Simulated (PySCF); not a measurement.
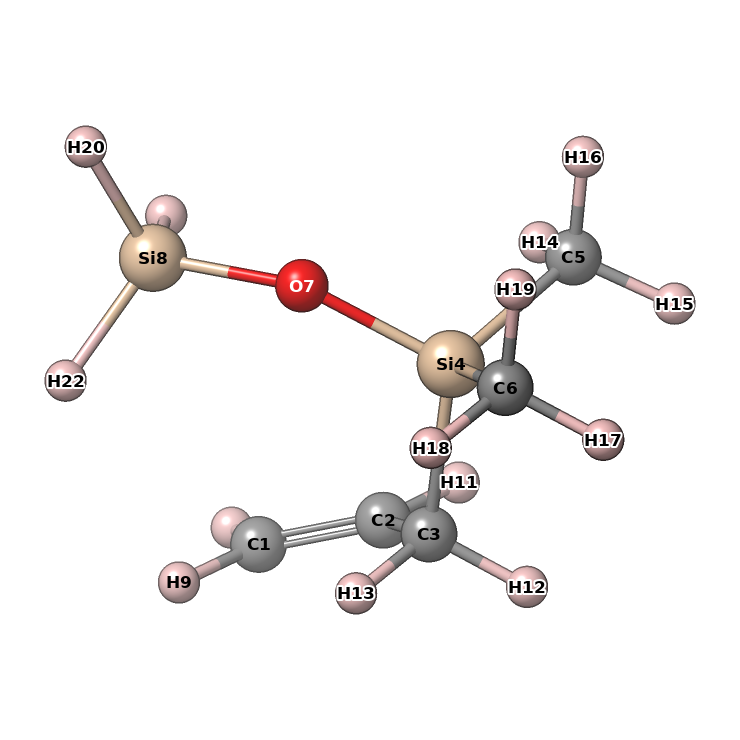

C2 lies behind C3. The molecule seen a little off the C3–C2 bond, C3 in front. Atoms fade into the background with distance from the viewer. The computed structure is the end point of a PBE0-D3(BJ)/def2-SVP optimisation. No frequency run is at hand to confirm it as a minimum.

### What is the torsion angle Si4–C3–C2–C1? The sign is positive where the front bond must turn clockwise to cover the back bond.

−105°, anticlinal.

Cost: the PBE0-D3(BJ)/def2-SVP geometry optimisation behind this (22 atoms in its input) needed 6.8 min of wall time on one thread of Arm Neoverse N1, with a peak memory of 0.83 GiB. The host was shared, so the time is rough.
